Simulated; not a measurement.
## Electronic structure of CH₆B₂Si (SMILES B=C[SiH2]B) in real space

The calculation's input:

```
crystal:
  periodic: [false, false, false]
  atoms:
    - { symbol: B, position_ang: [-1.2091, 1.50917, -0.07115] }
    - { symbol: C, position_ang: [0.11478, 1.36195, -0.4106] }
    - { symbol: Si, position_ang: [0.9549, -0.34095, -0.18568] }
    - { symbol: B, position_ang: [-0.38915, -1.5443, 0.54633] }
    - { symbol: H, position_ang: [-2.31561, 1.53961, 0.23692] }
    - { symbol: H, position_ang: [0.81766, 2.07345, -0.80768] }
    - { symbol: H, position_ang: [2.1586, -0.0941, 0.64356] }
    - { symbol: H, position_ang: [1.52842, -0.69223, -1.50729] }
    - { symbol: H, position_ang: [-0.55131, -1.65679, 1.69972] }
    - { symbol: H, position_ang: [-1.10918, -2.15581, -0.14412] }
basis:
  gaussian: { orbitals: def2-SVP }
hamiltonian:
  xc: b3lyp
  dispersion: d4
relax:
  f_tol: 0.015
  max_steps: 40
output:
  orbitals: {}
```

Run with:

```sh
dft run input.yaml --threads 1 --pin off --max-ram 2048MiB --backend cpu --events-out ev --progress --plain --runs-dir out
```

The fields are those of the relaxed geometry.

Level of theory: RKS B3LYP-D4/def2-SVP.

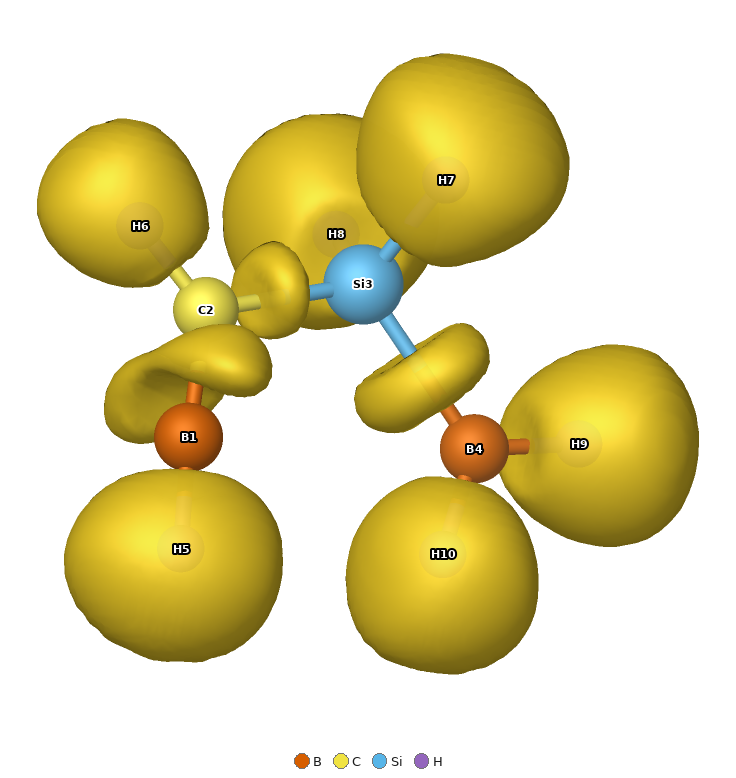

Figure 1. Isosurface of the electron localisation function at 0.85 (yellow), seen at a tilt. Only the valence region is drawn (cores and ρ < 0.01 e/Å³ removed).

Q: What do the ELF domains correspond to?

A: At this value the surface marks out one region between bonded B–C atoms (shared pairs), one region between bonded B–Si atoms (shared pairs), one region between bonded C–Si atoms (shared pairs) and six regions around hydrogen nuclei.


C–B (1.38 Å): the ELF peaks at about 0.90 between the atoms, as expected for localised, covalent bonding. C–Si (1.87 Å): the ELF peaks at about 0.95 between the atoms; a covalent bond.

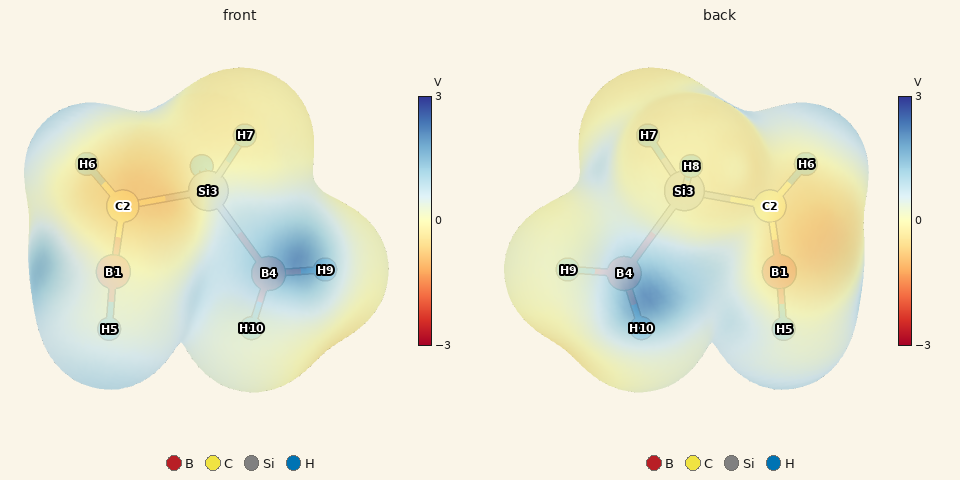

Figure 2. The electrostatic potential painted on the density surface at 0.002 e/bohr³, seen from the front and from behind; red is negative and blue positive.

Q: Which sites attract a positive test charge, and which a negative one?

A: A positive charge is drawn to the negative regions and a negative charge to the positive ones. The most negative region (about −0.8 V) lies over the π face of C2, the most positive (about +2.0 V) over B4.

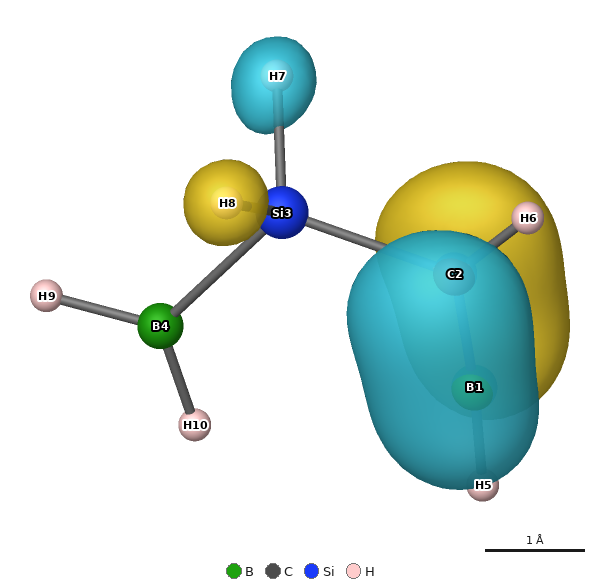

Figure 3. One frontier orbital at ±0.15 Å⁻³ᐟ² (yellow and cyan are the two phases), seen at an oblique angle.

Q: Which orbital is it: HOMO or LUMO?

A: The HOMO, at −6.61 eV. It lies mainly on C2 (about 45 %) and B1 (about 35 %); π-bonding across C2–B1.

Cost: the B3LYP-D4/def2-SVP relaxation behind this (10 atoms in its input) needed 3.2 min of wall time on one thread of AMD EPYC (Zen 3), with a peak memory of 0.18 GiB. The host was shared, so the time is rough. The program was a development build.
